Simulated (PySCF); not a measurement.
# MnBr: EPR parameters

Wanted: EPR parameters for MnBr (`[Mn][Br]`).

Computed with PySCF 2.14.0 and routines of our own; the level stands in each step. Atoms count from 0.

## 1. The system as given

2 atoms, charge 0, multiplicity 7; geometry from: GFN2-xTB.

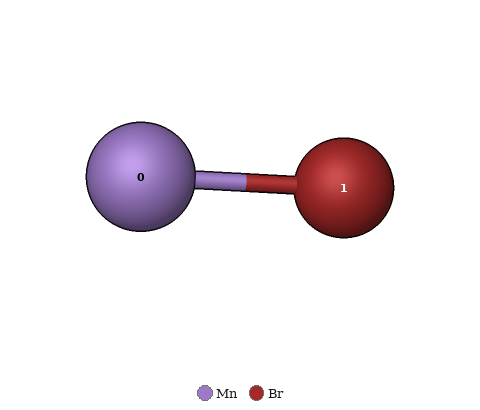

The starting geometry (manganese light purple, bromine red); sticks join atoms by distance alone.

## 2. Geometry optimisation at PBE0-D3(BJ)/def2-SVP

The job: settings as JSON, then the geometry in Å.

```
{"job": {"xc": "PBE0", "basis": "def2-SVP", "d3": "d3bj", "grid": 1, "maxiter": 30, "shake": 0.01, "kind": "geom"}, "charge": 0, "multiplicity": 7}
Mn     1.099370    -0.028320     0.001180
Br    -1.081880    -0.000500    -0.013310
```

Command:

```bash
OMP_NUM_THREADS=1 python heavy_run.py task.json out
```

This one command runs all jobs of the session in turn.

Output:

```text
step   0  E = -3724.21509829  max force = 0.061696
step   1  E = -3724.22575188  max force = 0.000642
step   2  E = -3724.22575327  max force = 0.000313
optimisation converged
```

Wall time 26 s (1 thread of Arm Neoverse N1, shared host); peak memory 0.31 GiB.

Relaxation path:

```
step  energy from step 0 (eV)  largest force component (eV/Å)
   0                   0.0000                          3.1725
   1                  -0.2899                          0.0330
   2                  -0.2899                          0.0161
```

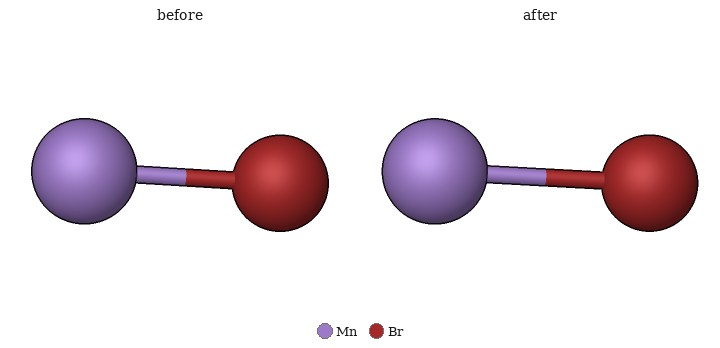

Before and after, at one scale.

The bond:

```
   bond  before (Å)  after (Å)  change (Å)
Mn0–Br1       2.181      2.392      +0.210
```

The next job starts from the end point, and lists it.

```csv
at the end point,value
point group (found at 0.08 Å tolerance),Cinfv
"rotational constants (GHz, main isotopes)","2.728, 2.728"
dipole moment (D),3.54
⟨S²⟩,12.004
```

## 3. EPR parameters: PBE0/pcH-1 Br:dyall-v2z Mn:dyall-v2z, spin–orbit

The job: settings as JSON, then the geometry in Å.

```
{"job": {"kind": "hepr", "xc": "PBE0", "basis": {"default": "pcH-1", "Br": "dyall-v2z", "Mn": "dyall-v2z"}, "rel": "so"}, "charge": 0, "multiplicity": 7}
Mn     1.204305    -0.037144     0.004571
Br    -1.186861     0.008433    -0.016681
```

With the program's defaults for keys left out, this is: PBE0/pcH-1 Br:dyall-v2z Mn:dyall-v2z EPR parameters from three collinear SCF solutions, X2C with spin-orbit coupling, screened-nuclear two-electron part, Gaussian nuclei, gas phase.

Output:

```text
spin-free SCF
start: lowest of 4 solutions in x2c-SVPall, at 0.0000 0.0000 0.0000 0.0000 Eh above it
final grid: 26328 points
cycle   1  E = -3764.4319408893  dE = -5.209e-01  |g| = 1.205e+00  |ddm| = 3.337e-01
cycle   2  E = -3764.4310487857  dE =  8.921e-04  |g| = 1.238e-01  |ddm| = 6.726e-02
cycle   3  E = -3764.4288559077  dE =  2.193e-03  |g| = 1.552e-01  |ddm| = 1.161e-01
cycle   4  E = -3764.4331611497  dE = -4.305e-03  |g| = 2.110e-02  |ddm| = 7.917e-02
cycle   5  E = -3764.4332470696  dE = -8.592e-05  |g| = 1.029e-03  |ddm| = 1.195e-02
cycle   6  E = -3764.4332473308  dE = -2.612e-07  |g| = 2.437e-04  |ddm| = 1.038e-03
cycle   7  E = -3764.4332473633  dE = -3.244e-08  |g| = 7.151e-05  |ddm| = 4.228e-04
cycle   8  E = -3764.4332473679  dE = -4.613e-09  |g| = 2.150e-05  |ddm| = 1.127e-04
converged SCF energy = -3764.4332473679
two-component SCF, magnetisation along principal axis 1
cycle   1  E = -3764.3590934080  dE = -3.764e+03  |FDS-SDF| = 2.253e+01
cycle   2  E = -3764.5194754803  dE = -1.604e-01  |FDS-SDF| = 1.012e-01
cycle   3  E = -3764.5196186404  dE = -1.432e-04  |FDS-SDF| = 4.349e-03
cycle   4  E = -3764.5196308817  dE = -1.224e-05  |FDS-SDF| = 2.235e-03
cycle   5  E = -3764.5196338851  dE = -3.003e-06  |FDS-SDF| = 1.402e-03
cycle   6  E = -3764.5196362209  dE = -2.336e-06  |FDS-SDF| = 5.155e-04
cycle   7  E = -3764.5196367703  dE = -5.494e-07  |FDS-SDF| = 1.857e-04
cycle   8  E = -3764.5196368036  dE = -3.326e-08  |FDS-SDF| = 1.339e-04
cycle   9  E = -3764.5196368125  dE = -8.891e-09  |FDS-SDF| = 4.754e-05
converged, E = -3764.5196368125
two-component SCF, magnetisation along principal axis 2
cycle   1  E = -3764.3590934079  dE = -3.764e+03  |FDS-SDF| = 2.253e+01
cycle   2  E = -3764.5194856954  dE = -1.604e-01  |FDS-SDF| = 1.012e-01
cycle   3  E = -3764.5196340293  dE = -1.483e-04  |FDS-SDF| = 4.483e-03
cycle   4  E = -3764.5196484070  dE = -1.438e-05  |FDS-SDF| = 2.343e-03
cycle   5  E = -3764.5196521642  dE = -3.757e-06  |FDS-SDF| = 1.518e-03
cycle   6  E = -3764.5196550975  dE = -2.933e-06  |FDS-SDF| = 5.505e-04
cycle   7  E = -3764.5196557230  dE = -6.255e-07  |FDS-SDF| = 1.745e-04
cycle   8  E = -3764.5196557555  dE = -3.253e-08  |FDS-SDF| = 1.146e-04
cycle   9  E = -3764.5196557617  dE = -6.231e-09  |FDS-SDF| = 5.147e-05
converged, E = -3764.5196557617
two-component SCF, magnetisation along principal axis 3
cycle   1  E = -3764.3590934080  dE = -3.764e+03  |FDS-SDF| = 2.253e+01
cycle   2  E = -3764.5194856955  dE = -1.604e-01  |FDS-SDF| = 1.012e-01
cycle   3  E = -3764.5196340293  dE = -1.483e-04  |FDS-SDF| = 4.483e-03
cycle   4  E = -3764.5196484070  dE = -1.438e-05  |FDS-SDF| = 2.343e-03
cycle   5  E = -3764.5196521642  dE = -3.757e-06  |FDS-SDF| = 1.518e-03
cycle   6  E = -3764.5196550976  dE = -2.933e-06  |FDS-SDF| = 5.505e-04
cycle   7  E = -3764.5196557230  dE = -6.254e-07  |FDS-SDF| = 1.745e-04
cycle   8  E = -3764.5196557555  dE = -3.252e-08  |FDS-SDF| = 1.146e-04
cycle   9  E = -3764.5196557618  dE = -6.250e-09  |FDS-SDF| = 5.147e-05
converged, E = -3764.5196557618

g tensor 2.00092 2.00092 2.00200   isotropic 2.00128

Hyperfine (MHz)
atom isotope      a_iso        A1        A2        A3
  0   55Mn      430.80     423.27     423.27     445.86
  1   79Br       35.85      27.48      27.48      52.60

Field gradients (au) and densities at the nuclei (bohr^-3)
atom        Vxx        Vyy        Vzz        centre      nuclear mean
  0 Mn     0.7009     0.7009    -1.4018      12267.646      12263.147
  1 Br    -0.8347    -0.8349     1.6696      40816.958      40757.206
without picture change
  1 Br                           1.7235                     66239.992
```

It took 89 s on 1 thread of Arm Neoverse N1, shared host; peak memory 0.68 GiB.

From this job:

| quantity | value |
| --- | --- |
| g(iso) | 2.0013 |

Mulliken spin populations:

```csv
atom,value (e)
Mn0,5.89
Br1,0.11
```

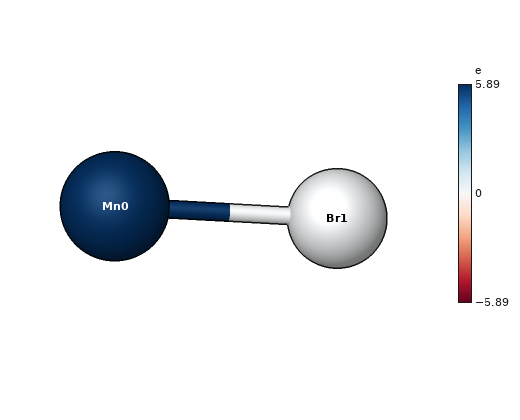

Mulliken spin populations, as colours on the atoms.

## 4. EPR parameters: PBE0/pcH-1 Br:dyall-v2z Mn:dyall-v2z, spin-free

The job: settings as JSON, then the geometry in Å.

```
{"job": {"kind": "hepr", "xc": "PBE0", "basis": {"default": "pcH-1", "Br": "dyall-v2z", "Mn": "dyall-v2z"}, "rel": "sf"}, "charge": 0, "multiplicity": 7}
Mn     1.204305    -0.037144     0.004571
Br    -1.186861     0.008433    -0.016681
```

Level: PBE0/pcH-1 Br:dyall-v2z Mn:dyall-v2z EPR parameters from three collinear SCF solutions, X2C without spin-orbit coupling, Gaussian nuclei, gas phase.

Output:

```text
spin-free SCF
start: lowest of 4 solutions in x2c-SVPall, at 0.0000 0.0000 0.0000 0.0000 Eh above it
final grid: 26328 points
cycle   1  E = -3764.4319408893  dE = -5.209e-01  |g| = 1.205e+00  |ddm| = 3.337e-01
cycle   2  E = -3764.4310487857  dE =  8.921e-04  |g| = 1.238e-01  |ddm| = 6.726e-02
cycle   3  E = -3764.4288559077  dE =  2.193e-03  |g| = 1.552e-01  |ddm| = 1.161e-01
cycle   4  E = -3764.4331611497  dE = -4.305e-03  |g| = 2.110e-02  |ddm| = 7.917e-02
cycle   5  E = -3764.4332470696  dE = -8.592e-05  |g| = 1.029e-03  |ddm| = 1.195e-02
cycle   6  E = -3764.4332473308  dE = -2.612e-07  |g| = 2.437e-04  |ddm| = 1.038e-03
cycle   7  E = -3764.4332473633  dE = -3.244e-08  |g| = 7.151e-05  |ddm| = 4.228e-04
cycle   8  E = -3764.4332473679  dE = -4.613e-09  |g| = 2.150e-05  |ddm| = 1.127e-04
converged SCF energy = -3764.4332473679
two-component SCF, magnetisation along principal axis 1
cycle   1  E = -3764.4332473685  dE = -3.764e+03  |FDS-SDF| = 3.040e-05
cycle   2  E = -3764.4332473687  dE = -1.905e-10  |FDS-SDF| = 3.852e-05
converged, E = -3764.4332473687
two-component SCF, magnetisation along principal axis 2
cycle   1  E = -3764.4332473684  dE = -3.764e+03  |FDS-SDF| = 3.040e-05
cycle   2  E = -3764.4332473686  dE = -2.105e-10  |FDS-SDF| = 3.852e-05
converged, E = -3764.4332473686
two-component SCF, magnetisation along principal axis 3
cycle   1  E = -3764.4332473684  dE = -3.764e+03  |FDS-SDF| = 3.040e-05
cycle   2  E = -3764.4332473686  dE = -1.796e-10  |FDS-SDF| = 3.852e-05
converged, E = -3764.4332473686

g tensor 2.00220 2.00220 2.00222   isotropic 2.00221

Hyperfine (MHz)
atom isotope      a_iso        A1        A2        A3
  0   55Mn      433.97     427.03     427.03     447.84
  1   79Br       35.10      26.81      26.81      51.67

Field gradients (au) and densities at the nuclei (bohr^-3)
atom        Vxx        Vyy        Vzz        centre      nuclear mean
  0 Mn     0.7013     0.7014    -1.4027      12267.444      12262.944
  1 Br    -0.8352    -0.8353     1.6706      40813.432      40753.680
without picture change
  1 Br                           1.7250                     66240.540
```

Run time: 42 s. Hardware: 1 thread of Arm Neoverse N1, shared host; peak memory 0.64 GiB.

From this job:

```csv
quantity,value
g(iso),2.0022
```

## 5. EPR parameters: PBE0/pcH-1 Br:dyall-v2z Mn:dyall-v2z, non-relativistic

The job: settings as JSON, then the geometry in Å.

```
{"job": {"kind": "hepr", "xc": "PBE0", "basis": {"default": "pcH-1", "Br": "dyall-v2z", "Mn": "dyall-v2z"}, "rel": "nr"}, "charge": 0, "multiplicity": 7}
Mn     1.204305    -0.037144     0.004571
Br    -1.186861     0.008433    -0.016681
```

Level: PBE0/pcH-1 Br:dyall-v2z Mn:dyall-v2z EPR parameters from three collinear SCF solutions, non-relativistic, Gaussian nuclei, gas phase.

Output:

```text
non-relativistic SCF
start: lowest of 4 solutions in x2c-SVPall, at 0.0000 0.0000 0.0000 0.0000 Eh above it
final grid: 26328 points
cycle   1  E = -3724.6973569566  dE = -1.682e+01  |g| = 1.695e+00  |ddm| = 5.296e-01
cycle   2  E = -3724.7015576259  dE = -4.201e-03  |g| = 5.475e-01  |ddm| = 2.180e-01
cycle   3  E = -3724.7099569727  dE = -8.399e-03  |g| = 3.310e-01  |ddm| = 2.466e-01
cycle   4  E = -3724.7201097145  dE = -1.015e-02  |g| = 4.426e-02  |ddm| = 1.476e-01
cycle   5  E = -3724.7206780100  dE = -5.683e-04  |g| = 1.550e-02  |ddm| = 4.172e-02
cycle   6  E = -3724.7207272651  dE = -4.926e-05  |g| = 2.210e-03  |ddm| = 7.264e-03
cycle   7  E = -3724.7207300920  dE = -2.827e-06  |g| = 2.044e-04  |ddm| = 2.865e-03
cycle   8  E = -3724.7207301144  dE = -2.242e-08  |g| = 5.319e-05  |ddm| = 3.151e-04
cycle   9  E = -3724.7207301161  dE = -1.669e-09  |g| = 1.427e-05  |ddm| = 7.684e-05
converged SCF energy = -3724.7207301161
two-component SCF, magnetisation along principal axis 1
cycle   1  E = -3724.7207301161  dE = -3.725e+03  |FDS-SDF| = 2.019e-05
cycle   2  E = -3724.7207301162  dE = -1.128e-10  |FDS-SDF| = 1.309e-05
converged, E = -3724.7207301162
two-component SCF, magnetisation along principal axis 2
cycle   1  E = -3724.7207301161  dE = -3.725e+03  |FDS-SDF| = 2.019e-05
cycle   2  E = -3724.7207301162  dE = -8.049e-11  |FDS-SDF| = 1.309e-05
converged, E = -3724.7207301162
two-component SCF, magnetisation along principal axis 3
cycle   1  E = -3724.7207301161  dE = -3.725e+03  |FDS-SDF| = 2.019e-05
cycle   2  E = -3724.7207301162  dE = -1.151e-10  |FDS-SDF| = 1.309e-05
converged, E = -3724.7207301162

Hyperfine (MHz)
atom isotope      a_iso        A1        A2        A3
  0   55Mn      399.98     393.29     393.29     413.35
  1   79Br       33.05      25.79      25.79      47.57

Field gradients (au) and densities at the nuclei (bohr^-3)
atom        Vxx        Vyy        Vzz        centre      nuclear mean
  0 Mn     0.6951     0.6951    -1.3901      10435.358      10432.444
  1 Br    -0.7381    -0.7382     1.4763      29275.252      29251.425
```

Run time: 22 s. Hardware: 1 thread of Arm Neoverse N1, shared host; peak memory 0.64 GiB.

## 6. Summary of results

```
                                                               quantity                              value
                                                            point group                              Cinfv
                                   rotational constants (main isotopes)                     2.73, 2.73 GHz
      g(iso) (step 3, PBE0/pcH-1 Br:dyall-v2z Mn:dyall-v2z, spin–orbit)                             2.0013
      a(iso) (step 3, PBE0/pcH-1 Br:dyall-v2z Mn:dyall-v2z, spin–orbit)  55Mn Mn0 430.8, 79Br Br1 35.9 MHz
       g(iso) (step 4, PBE0/pcH-1 Br:dyall-v2z Mn:dyall-v2z, spin-free)                             2.0022
       a(iso) (step 4, PBE0/pcH-1 Br:dyall-v2z Mn:dyall-v2z, spin-free)  55Mn Mn0 434.0, 79Br Br1 35.1 MHz
a(iso) (step 5, PBE0/pcH-1 Br:dyall-v2z Mn:dyall-v2z, non-relativistic)  55Mn Mn0 400.0, 79Br Br1 33.0 MHz
```

The optimisation took 2 steps and gained 0.290 eV; among the close pairs (by a distance rule), Mn0–Br1 changed most, from 2.181 to 2.392 Å. Without spin-orbit coupling g stays near the free electron's, so those rows hold no g shift.
